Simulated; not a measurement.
**Molecular dynamics of C3H8Si2 (part 1 of 2)**

C3H8Si2, computed with UKS PBE/6-31G*.

It belongs to a series of runs on one base structure; here: dynamics from the start. Figures and captions count atoms from 1; the log counts them from 0 in places.

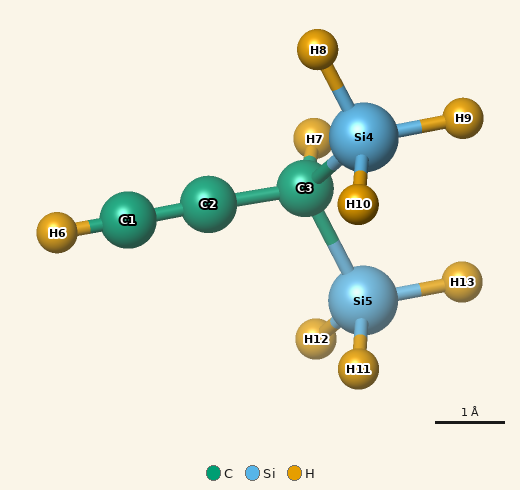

Fig. 1: The structure as given in the input (ball-and-stick view, seen at a tilt; atoms are numbered from 1 in the order of the input). Bond lengths as drawn: C–C 1.22 to 1.45 Å, C–H 1.07 to 1.11 Å, C–Si 1.92 Å and H–Si 1.50 Å.

## The input
```yaml
crystal:
  periodic: [false, false, false]
  atoms:
    - { symbol: C, position_ang: [-2.094881, 1.594437, 0.041449] }
    - { symbol: C, position_ang: [-1.082054, 0.971033, -0.238569] }
    - { symbol: C, position_ang: [0.118184, 0.202928, -0.518732] }
    - { symbol: Si, position_ang: [1.474042, 0.611073, 0.771167] }
    - { symbol: Si, position_ang: [-0.285105, -1.670055, -0.530818] }
    - { symbol: H, position_ang: [-2.981267, 2.154734, 0.272932] }
    - { symbol: H, position_ang: [0.528332, 0.456381, -1.517009] }
    - { symbol: H, position_ang: [1.778304, 2.078215, 0.753533] }
    - { symbol: H, position_ang: [2.724456, -0.154613, 0.445125] }
    - { symbol: H, position_ang: [0.999331, 0.219956, 2.136617] }
    - { symbol: H, position_ang: [-0.765246, -2.090197, 0.824058] }
    - { symbol: H, position_ang: [-1.347143, -1.963036, -1.546399] }
    - { symbol: H, position_ang: [0.953348, -2.445556, -0.878454] }
magnetization:
  spin_polarized: true
basis:
  gaussian: { orbitals: "6-31G*" }
hamiltonian:
  xc: pbe
md:
  timestep: 0.5
  n_steps: 150
  ensemble: nve
  temperature: 2000.0
  initial_velocities: maxwell_boltzmann
  seed: 969263
  masses: [{ species: H, mass: 10.0 }]
```

Hardware: 2 threads of Arm Neoverse N1, 16 GiB of memory available, shared host.

Launched with:
```bash
dft run input.yaml --threads 2 --pin off --max-ram 3072MiB --backend cpu --events-out ev --progress --plain --runs-dir out
```

## The program's output
```
Engine: dft, aarch64-unknown-linux-gnu
Functional definition: PBE
  parameter kappa = 0.804
  parameter beta = 0.06672455060314922
  exchange = pbe_x(kappa = kappa, mu = beta*pi^2/3)
  correlation = pbe_c(beta = beta)
1257 factors; their error is unknown
mean field evaluation 1: about -18973.5571 eV, gradient 3.6e1 eV
mean field evaluation 2: about -18965.4708 eV, gradient 5.1e1 eV
mean field evaluation 4: about -18980.1164 eV, gradient 9.6e0 eV
mean field evaluation 8: about -18980.4764 eV, gradient 1.5e-1 eV
mean field -18980.47651307 eV, -697.5196464262 hartree, gradient 6.5e-5 eV, S^2 0.000000; 0 other end points of the search recorded, 0 dependent functions left out
the calculation of the forces begins
reference -18980.47655390 eV, -697.5196479268 hartree; 27, 27 occupied and 72, 72 virtual orbitals, 1257 factors
md step     0: t =     0.00 fs  T =  2000.0 K  F+E_penalty+E_count = -18980.47651307 eV  E_kin = 2.843720 eV  conserved = -18977.63279309 eV  (29 SCF iters)
these checks for a lower state are left out or cut short: starts, cluster_reference, orbital_swaps, neighbouring_geometries, increment
1257 factors; their error is unknown
mean field evaluation 16: about -18980.5587 eV, gradient 9.4e-1 eV
mean field -18980.46681358 eV, -697.5192899767 hartree, gradient 1.1e-5 eV, S^2 0.000000; 0 other end points of the search recorded, 0 dependent functions left out
the calculation of the forces begins
reference -18980.46685442 eV, -697.5192914772 hartree; 27, 27 occupied and 72, 72 virtual orbitals, 1257 factors
md step     1: t =     0.50 fs  T =  1993.2 K  F+E_penalty+E_count = -18980.46681358 eV  E_kin = 2.834008 eV  conserved = -18977.63280522 eV  (33 SCF iters)
[... from here on the SCF iterations and repeated set-up lines of each step are left out, up to the last step ...]
md step     2: t =     1.00 fs  T =  1973.4 K  F+E_penalty+E_count = -18980.43869784 eV  E_kin = 2.805946 eV  conserved = -18977.63275163 eV  (33 SCF iters)
md step     3: t =     1.50 fs  T =  1941.5 K  F+E_penalty+E_count = -18980.39317677 eV  E_kin = 2.760541 eV  conserved = -18977.63263587 eV  (33 SCF iters)
md step     4: t =     2.00 fs  T =  1898.8 K  F+E_penalty+E_count = -18980.33222677 eV  E_kin = 2.699760 eV  conserved = -18977.63246709 eV  (33 SCF iters)
md step     5: t =     2.50 fs  T =  1847.1 K  F+E_penalty+E_count = -18980.25864214 eV  E_kin = 2.626384 eV  conserved = -18977.63225842 eV  (33 SCF iters)
md step     6: t =     3.00 fs  T =  1789.1 K  F+E_penalty+E_count = -18980.17581854 eV  E_kin = 2.543792 eV  conserved = -18977.63202663 eV  (34 SCF iters)
md step     7: t =     3.50 fs  T =  1727.1 K  F+E_penalty+E_count = -18980.08748590 eV  E_kin = 2.455695 eV  conserved = -18977.63179085 eV  (33 SCF iters)
md step     8: t =     4.00 fs  T =  1663.9 K  F+E_penalty+E_count = -18979.99741304 eV  E_kin = 2.365843 eV  conserved = -18977.63156984 eV  (34 SCF iters)
md step     9: t =     4.50 fs  T =  1601.9 K  F+E_penalty+E_count = -18979.90911169 eV  E_kin = 2.277730 eV  conserved = -18977.63138137 eV  (34 SCF iters)
md step    10: t =     5.00 fs  T =  1543.3 K  F+E_penalty+E_count = -18979.82556297 eV  E_kin = 2.194323 eV  conserved = -18977.63123986 eV  (35 SCF iters)
md step    11: t =     5.50 fs  T =  1489.5 K  F+E_penalty+E_count = -18979.74899757 eV  E_kin = 2.117843 eV  conserved = -18977.63115437 eV  (35 SCF iters)
md step    12: t =     6.00 fs  T =  1441.5 K  F+E_penalty+E_count = -18979.68075718 eV  E_kin = 2.049630 eV  conserved = -18977.63112740 eV  (35 SCF iters)
md step    13: t =     6.50 fs  T =  1399.6 K  F+E_penalty+E_count = -18979.62125767 eV  E_kin = 1.990103 eV  conserved = -18977.63115468 eV  (35 SCF iters)
md step    14: t =     7.00 fs  T =  1363.6 K  F+E_penalty+E_count = -18979.57005996 eV  E_kin = 1.938835 eV  conserved = -18977.63122493 eV  (35 SCF iters)
md step    15: t =     7.50 fs  T =  1332.6 K  F+E_penalty+E_count = -18979.52604150 eV  E_kin = 1.894719 eV  conserved = -18977.63132268 eV  (35 SCF iters)
md step    16: t =     8.00 fs  T =  1305.5 K  F+E_penalty+E_count = -18979.48763681 eV  E_kin = 1.856206 eV  conserved = -18977.63143042 eV  (35 SCF iters)
md step    17: t =     8.50 fs  T =  1281.1 K  F+E_penalty+E_count = -18979.45310856 eV  E_kin = 1.821577 eV  conserved = -18977.63153161 eV  (33 SCF iters)
md step    18: t =     9.00 fs  T =  1258.3 K  F+E_penalty+E_count = -18979.42080320 eV  E_kin = 1.789190 eV  conserved = -18977.63161325 eV  (35 SCF iters)
md step    19: t =     9.50 fs  T =  1236.2 K  F+E_penalty+E_count = -18979.38935135 eV  E_kin = 1.757683 eV  conserved = -18977.63166810 eV  (35 SCF iters)
md step    20: t =    10.00 fs  T =  1214.0 K  F+E_penalty+E_count = -18979.35778454 eV  E_kin = 1.726090 eV  conserved = -18977.63169483 eV  (34 SCF iters)
md step    21: t =    10.50 fs  T =  1191.3 K  F+E_penalty+E_count = -18979.32556032 eV  E_kin = 1.693863 eV  conserved = -18977.63169732 eV  (35 SCF iters)
md step    22: t =    11.00 fs  T =  1168.1 K  F+E_penalty+E_count = -18979.29250472 eV  E_kin = 1.660821 eV  conserved = -18977.63168358 eV  (34 SCF iters)
md step    23: t =    11.50 fs  T =  1144.3 K  F+E_penalty+E_count = -18979.25869424 eV  E_kin = 1.627031 eV  conserved = -18977.63166341 eV  (35 SCF iters)
md step    24: t =    12.00 fs  T =  1120.1 K  F+E_penalty+E_count = -18979.22431023 eV  E_kin = 1.592665 eV  conserved = -18977.63164564 eV  (35 SCF iters)
md step    25: t =    12.50 fs  T =  1095.7 K  F+E_penalty+E_count = -18979.18950170 eV  E_kin = 1.557864 eV  conserved = -18977.63163815 eV  (34 SCF iters)
md step    26: t =    13.00 fs  T =  1070.9 K  F+E_penalty+E_count = -18979.15427814 eV  E_kin = 1.522634 eV  conserved = -18977.63164403 eV  (35 SCF iters)
md step    27: t =    13.50 fs  T =  1045.7 K  F+E_penalty+E_count = -18979.11845982 eV  E_kin = 1.486797 eV  conserved = -18977.63166310 eV  (34 SCF iters)
md step    28: t =    14.00 fs  T =  1019.8 K  F+E_penalty+E_count = -18979.08168457 eV  E_kin = 1.449993 eV  conserved = -18977.63169169 eV  (35 SCF iters)
md step    29: t =    14.50 fs  T =   992.9 K  F+E_penalty+E_count = -18979.04346900 eV  E_kin = 1.411746 eV  conserved = -18977.63172348 eV  (35 SCF iters)
md step    30: t =    15.00 fs  T =   964.6 K  F+E_penalty+E_count = -18979.00331025 eV  E_kin = 1.371560 eV  conserved = -18977.63175026 eV  (35 SCF iters)
md step    31: t =    15.50 fs  T =   934.7 K  F+E_penalty+E_count = -18978.96081199 eV  E_kin = 1.329048 eV  conserved = -18977.63176399 eV  (36 SCF iters)
md step    32: t =    16.00 fs  T =   903.1 K  F+E_penalty+E_count = -18978.91581301 eV  E_kin = 1.284056 eV  conserved = -18977.63175701 eV  (36 SCF iters)
md step    33: t =    16.50 fs  T =   869.8 K  F+E_penalty+E_count = -18978.86850359 eV  E_kin = 1.236780 eV  conserved = -18977.63172340 eV  (36 SCF iters)
md step    34: t =    17.00 fs  T =   835.4 K  F+E_penalty+E_count = -18978.81951154 eV  E_kin = 1.187851 eV  conserved = -18977.63166018 eV  (36 SCF iters)
md step    35: t =    17.50 fs  T =   800.6 K  F+E_penalty+E_count = -18978.76994222 eV  E_kin = 1.138374 eV  conserved = -18977.63156773 eV  (36 SCF iters)
md step    36: t =    18.00 fs  T =   766.5 K  F+E_penalty+E_count = -18978.72135969 eV  E_kin = 1.089909 eV  conserved = -18977.63145118 eV  (34 SCF iters)
md step    37: t =    18.50 fs  T =   734.5 K  F+E_penalty+E_count = -18978.67569662 eV  E_kin = 1.044376 eV  conserved = -18977.63132051 eV  (36 SCF iters)
md step    38: t =    19.00 fs  T =   706.0 K  F+E_penalty+E_count = -18978.63508980 eV  E_kin = 1.003900 eV  conserved = -18977.63118996 eV  (36 SCF iters)
md step    39: t =    19.50 fs  T =   682.6 K  F+E_penalty+E_count = -18978.60165020 eV  E_kin = 0.970574 eV  conserved = -18977.63107669 eV  (36 SCF iters)
md step    40: t =    20.00 fs  T =   665.5 K  F+E_penalty+E_count = -18978.57719249 eV  E_kin = 0.946194 eV  conserved = -18977.63099804 eV  (36 SCF iters)
md step    41: t =    20.50 fs  T =   655.5 K  F+E_penalty+E_count = -18978.56296737 eV  E_kin = 0.932000 eV  conserved = -18977.63096778 eV  (29 SCF iters)
md step    42: t =    21.00 fs  T =   653.0 K  F+E_penalty+E_count = -18978.55945252 eV  E_kin = 0.928460 eV  conserved = -18977.63099289 eV  (36 SCF iters)
md step    43: t =    21.50 fs  T =   657.7 K  F+E_penalty+E_count = -18978.56625455 eV  E_kin = 0.935184 eV  conserved = -18977.63107057 eV  (36 SCF iters)
md step    44: t =    22.00 fs  T =   668.8 K  F+E_penalty+E_count = -18978.58215943 eV  E_kin = 0.950971 eV  conserved = -18977.63118816 eV  (36 SCF iters)
md step    45: t =    22.50 fs  T =   685.0 K  F+E_penalty+E_count = -18978.60533337 eV  E_kin = 0.974008 eV  conserved = -18977.63132563 eV  (36 SCF iters)
md step    46: t =    23.00 fs  T =   704.8 K  F+E_penalty+E_count = -18978.63363728 eV  E_kin = 1.002177 eV  conserved = -18977.63146035 eV  (36 SCF iters)
md step    47: t =    23.50 fs  T =   726.8 K  F+E_penalty+E_count = -18978.66498132 eV  E_kin = 1.033410 eV  conserved = -18977.63157144 eV  (36 SCF iters)
md step    48: t =    24.00 fs  T =   749.7 K  F+E_penalty+E_count = -18978.69763649 eV  E_kin = 1.065989 eV  conserved = -18977.63164748 eV  (36 SCF iters)
md step    49: t =    24.50 fs  T =   772.7 K  F+E_penalty+E_count = -18978.73041410 eV  E_kin = 1.098726 eV  conserved = -18977.63168851 eV  (35 SCF iters)
md step    50: t =    25.00 fs  T =   795.4 K  F+E_penalty+E_count = -18978.76266791 eV  E_kin = 1.130962 eV  conserved = -18977.63170565 eV  (35 SCF iters)
md step    51: t =    25.50 fs  T =   817.5 K  F+E_penalty+E_count = -18978.79412011 eV  E_kin = 1.162402 eV  conserved = -18977.63171857 eV  (35 SCF iters)
md step    52: t =    26.00 fs  T =   838.9 K  F+E_penalty+E_count = -18978.82456218 eV  E_kin = 1.192813 eV  conserved = -18977.63174891 eV  (34 SCF iters)
md step    53: t =    26.50 fs  T =   859.2 K  F+E_penalty+E_count = -18978.85352681 eV  E_kin = 1.221714 eV  conserved = -18977.63181323 eV  (35 SCF iters)
md step    54: t =    27.00 fs  T =   877.8 K  F+E_penalty+E_count = -18978.88003772 eV  E_kin = 1.248121 eV  conserved = -18977.63191718 eV  (35 SCF iters)
md step    55: t =    27.50 fs  T =   893.5 K  F+E_penalty+E_count = -18978.90252395 eV  E_kin = 1.270471 eV  conserved = -18977.63205337 eV  (35 SCF iters)
md step    56: t =    28.00 fs  T =   905.0 K  F+E_penalty+E_count = -18978.91893445 eV  E_kin = 1.286732 eV  conserved = -18977.63220290 eV  (33 SCF iters)
md step    57: t =    28.50 fs  T =   910.6 K  F+E_penalty+E_count = -18978.92703111 eV  E_kin = 1.294691 eV  conserved = -18977.63234004 eV  (35 SCF iters)
md step    58: t =    29.00 fs  T =   908.9 K  F+E_penalty+E_count = -18978.92478844 eV  E_kin = 1.292351 eV  conserved = -18977.63243726 eV  (34 SCF iters)
md step    59: t =    29.50 fs  T =   899.1 K  F+E_penalty+E_count = -18978.91081090 eV  E_kin = 1.278338 eV  conserved = -18977.63247268 eV  (34 SCF iters)
md step    60: t =    30.00 fs  T =   880.7 K  F+E_penalty+E_count = -18978.88467535 eV  E_kin = 1.252242 eV  conserved = -18977.63243313 eV  (34 SCF iters)
md step    61: t =    30.50 fs  T =   854.4 K  F+E_penalty+E_count = -18978.84714009 eV  E_kin = 1.214825 eV  conserved = -18977.63231491 eV  (34 SCF iters)
md step    62: t =    31.00 fs  T =   821.5 K  F+E_penalty+E_count = -18978.80019510 eV  E_kin = 1.168070 eV  conserved = -18977.63212505 eV  (34 SCF iters)
md step    63: t =    31.50 fs  T =   784.2 K  F+E_penalty+E_count = -18978.74695021 eV  E_kin = 1.115071 eV  conserved = -18977.63187965 eV  (35 SCF iters)
md step    64: t =    32.00 fs  T =   745.3 K  F+E_penalty+E_count = -18978.69138366 eV  E_kin = 1.059783 eV  conserved = -18977.63160057 eV  (34 SCF iters)
md step    65: t =    32.50 fs  T =   708.0 K  F+E_penalty+E_count = -18978.63798865 eV  E_kin = 1.006674 eV  conserved = -18977.63131446 eV  (34 SCF iters)
md step    66: t =    33.00 fs  T =   675.4 K  F+E_penalty+E_count = -18978.59135246 eV  E_kin = 0.960303 eV  conserved = -18977.63104914 eV  (34 SCF iters)
md step    67: t =    33.50 fs  T =   650.5 K  F+E_penalty+E_count = -18978.55571420 eV  E_kin = 0.924883 eV  conserved = -18977.63083145 eV  (34 SCF iters)
md step    68: t =    34.00 fs  T =   635.7 K  F+E_penalty+E_count = -18978.53454195 eV  E_kin = 0.903858 eV  conserved = -18977.63068436 eV  (33 SCF iters)
md step    69: t =    34.50 fs  T =   632.7 K  F+E_penalty+E_count = -18978.53017370 eV  E_kin = 0.899549 eV  conserved = -18977.63062440 eV  (34 SCF iters)
md step    70: t =    35.00 fs  T =   642.0 K  F+E_penalty+E_count = -18978.54356239 eV  E_kin = 0.912903 eV  conserved = -18977.63065932 eV  (34 SCF iters)
md step    71: t =    35.50 fs  T =   663.5 K  F+E_penalty+E_count = -18978.57415914 eV  E_kin = 0.943372 eV  conserved = -18977.63078685 eV  (34 SCF iters)
md step    72: t =    36.00 fs  T =   695.5 K  F+E_penalty+E_count = -18978.61995474 eV  E_kin = 0.988961 eV  conserved = -18977.63099394 eV  (34 SCF iters)
md step    73: t =    36.50 fs  T =   736.0 K  F+E_penalty+E_count = -18978.67768530 eV  E_kin = 1.046427 eV  conserved = -18977.63125844 eV  (33 SCF iters)
md step    74: t =    37.00 fs  T =   781.8 K  F+E_penalty+E_count = -18978.74318424 eV  E_kin = 1.111634 eV  conserved = -18977.63155058 eV  (34 SCF iters)
md step    75: t =    37.50 fs  T =   829.9 K  F+E_penalty+E_count = -18978.81184913 eV  E_kin = 1.180012 eV  conserved = -18977.63183691 eV  (34 SCF iters)
md step    76: t =    38.00 fs  T =   877.1 K  F+E_penalty+E_count = -18978.87916870 eV  E_kin = 1.247085 eV  conserved = -18977.63208384 eV  (33 SCF iters)
md step    77: t =    38.50 fs  T =   920.6 K  F+E_penalty+E_count = -18978.94124611 eV  E_kin = 1.308983 eV  conserved = -18977.63226286 eV  (34 SCF iters)
md step    78: t =    39.00 fs  T =   958.5 K  F+E_penalty+E_count = -18978.99524067 eV  E_kin = 1.362885 eV  conserved = -18977.63235545 eV  (34 SCF iters)
md step    79: t =    39.50 fs  T =   989.8 K  F+E_penalty+E_count = -18979.03965123 eV  E_kin = 1.407294 eV  conserved = -18977.63235744 eV  (34 SCF iters)
md step    80: t =    40.00 fs  T =  1014.2 K  F+E_penalty+E_count = -18979.07437551 eV  E_kin = 1.442094 eV  conserved = -18977.63228116 eV  (34 SCF iters)
md step    81: t =    40.50 fs  T =  1032.7 K  F+E_penalty+E_count = -18979.10051365 eV  E_kin = 1.468359 eV  conserved = -18977.63215470 eV  (35 SCF iters)
md step    82: t =    41.00 fs  T =  1046.5 K  F+E_penalty+E_count = -18979.11993275 eV  E_kin = 1.487916 eV  conserved = -18977.63201659 eV  (34 SCF iters)
md step    83: t =    41.50 fs  T =  1056.9 K  F+E_penalty+E_count = -18979.13467368 eV  E_kin = 1.502767 eV  conserved = -18977.63190688 eV  (33 SCF iters)
md step    84: t =    42.00 fs  T =  1065.1 K  F+E_penalty+E_count = -18979.14633604 eV  E_kin = 1.514479 eV  conserved = -18977.63185715 eV  (34 SCF iters)
md step    85: t =    42.50 fs  T =  1071.6 K  F+E_penalty+E_count = -18979.15560064 eV  E_kin = 1.523719 eV  conserved = -18977.63188134 eV  (33 SCF iters)
md step    86: t =    43.00 fs  T =  1076.1 K  F+E_penalty+E_count = -18979.16202673 eV  E_kin = 1.530056 eV  conserved = -18977.63197082 eV  (35 SCF iters)
md step    87: t =    43.50 fs  T =  1077.5 K  F+E_penalty+E_count = -18979.16418982 eV  E_kin = 1.532094 eV  conserved = -18977.63209621 eV  (33 SCF iters)
md step    88: t =    44.00 fs  T =  1074.6 K  F+E_penalty+E_count = -18979.16013028 eV  E_kin = 1.527914 eV  conserved = -18977.63221660 eV  (33 SCF iters)
md step    89: t =    44.50 fs  T =  1066.0 K  F+E_penalty+E_count = -18979.14799040 eV  E_kin = 1.515702 eV  conserved = -18977.63228879 eV  (34 SCF iters)
md step    90: t =    45.00 fs  T =  1051.0 K  F+E_penalty+E_count = -18979.12668006 eV  E_kin = 1.494401 eV  conserved = -18977.63227875 eV  (34 SCF iters)
md step    91: t =    45.50 fs  T =  1029.8 K  F+E_penalty+E_count = -18979.09640292 eV  E_kin = 1.464234 eV  conserved = -18977.63216865 eV  (34 SCF iters)
md step    92: t =    46.00 fs  T =  1003.6 K  F+E_penalty+E_count = -18979.05892267 eV  E_kin = 1.426961 eV  conserved = -18977.63196191 eV  (34 SCF iters)
md step    93: t =    46.50 fs  T =   974.7 K  F+E_penalty+E_count = -18979.01750309 eV  E_kin = 1.385820 eV  conserved = -18977.63168342 eV  (34 SCF iters)
md step    94: t =    47.00 fs  T =   946.0 K  F+E_penalty+E_count = -18978.97652284 eV  E_kin = 1.345149 eV  conserved = -18977.63137378 eV  (33 SCF iters)
md step    95: t =    47.50 fs  T =   921.2 K  F+E_penalty+E_count = -18978.94083291 eV  E_kin = 1.309750 eV  conserved = -18977.63108326 eV  (34 SCF iters)
md step    96: t =    48.00 fs  T =   903.1 K  F+E_penalty+E_count = -18978.91496876 eV  E_kin = 1.284106 eV  conserved = -18977.63086290 eV  (33 SCF iters)
md step    97: t =    48.50 fs  T =   894.3 K  F+E_penalty+E_count = -18978.90236663 eV  E_kin = 1.271615 eV  conserved = -18977.63075187 eV  (34 SCF iters)
md step    98: t =    49.00 fs  T =   896.0 K  F+E_penalty+E_count = -18978.90475163 eV  E_kin = 1.273981 eV  conserved = -18977.63077079 eV  (35 SCF iters)
md step    99: t =    49.50 fs  T =   907.9 K  F+E_penalty+E_count = -18978.92182107 eV  E_kin = 1.290905 eV  conserved = -18977.63091608 eV  (35 SCF iters)
md step   100: t =    50.00 fs  T =   928.5 K  F+E_penalty+E_count = -18978.95129513 eV  E_kin = 1.320133 eV  conserved = -18977.63116198 eV  (35 SCF iters)
md step   101: t =    50.50 fs  T =   955.0 K  F+E_penalty+E_count = -18978.98931466 eV  E_kin = 1.357848 eV  conserved = -18977.63146616 eV  (35 SCF iters)
md step   102: t =    51.00 fs  T =   984.1 K  F+E_penalty+E_count = -18979.03109596 eV  E_kin = 1.399317 eV  conserved = -18977.63177941 eV  (35 SCF iters)
md step   103: t =    51.50 fs  T =  1012.5 K  F+E_penalty+E_count = -18979.07170141 eV  E_kin = 1.439647 eV  conserved = -18977.63205434 eV  (35 SCF iters)
md step   104: t =    52.00 fs  T =  1037.0 K  F+E_penalty+E_count = -18979.10678136 eV  E_kin = 1.474527 eV  conserved = -18977.63225419 eV  (33 SCF iters)
md step   105: t =    52.50 fs  T =  1055.5 K  F+E_penalty+E_count = -18979.13315844 eV  E_kin = 1.500801 eV  conserved = -18977.63235740 eV  (35 SCF iters)
md step   106: t =    53.00 fs  T =  1066.8 K  F+E_penalty+E_count = -18979.14917065 eV  E_kin = 1.516810 eV  conserved = -18977.63236093 eV  (34 SCF iters)
md step   107: t =    53.50 fs  T =  1070.7 K  F+E_penalty+E_count = -18979.15472753 eV  E_kin = 1.522448 eV  conserved = -18977.63227984 eV  (34 SCF iters)
md step   108: t =    54.00 fs  T =  1068.3 K  F+E_penalty+E_count = -18979.15108232 eV  E_kin = 1.518938 eV  conserved = -18977.63214401 eV  (34 SCF iters)
md step   109: t =    54.50 fs  T =  1060.8 K  F+E_penalty+E_count = -18979.14036957 eV  E_kin = 1.508378 eV  conserved = -18977.63199166 eV  (35 SCF iters)
md step   110: t =    55.00 fs  T =  1050.1 K  F+E_penalty+E_count = -18979.12500708 eV  E_kin = 1.493146 eV  conserved = -18977.63186089 eV  (35 SCF iters)
md step   111: t =    55.50 fs  T =  1037.6 K  F+E_penalty+E_count = -18979.10709914 eV  E_kin = 1.475318 eV  conserved = -18977.63178122 eV  (34 SCF iters)
md step   112: t =    56.00 fs  T =  1024.2 K  F+E_penalty+E_count = -18979.08798447 eV  E_kin = 1.456221 eV  conserved = -18977.63176377 eV  (34 SCF iters)
md step   113: t =    56.50 fs  T =  1010.1 K  F+E_penalty+E_count = -18979.06805215 eV  E_kin = 1.436252 eV  conserved = -18977.63179981 eV  (35 SCF iters)
md step   114: t =    57.00 fs  T =   995.2 K  F+E_penalty+E_count = -18979.04686523 eV  E_kin = 1.415002 eV  conserved = -18977.63186356 eV  (35 SCF iters)
```

Timing: the PBE/6-31G* dynamics run behind this (13 atoms in its input) took 16 min of wall time on 2 threads of Arm Neoverse N1. The machine was shared with other jobs. The program was a development build.
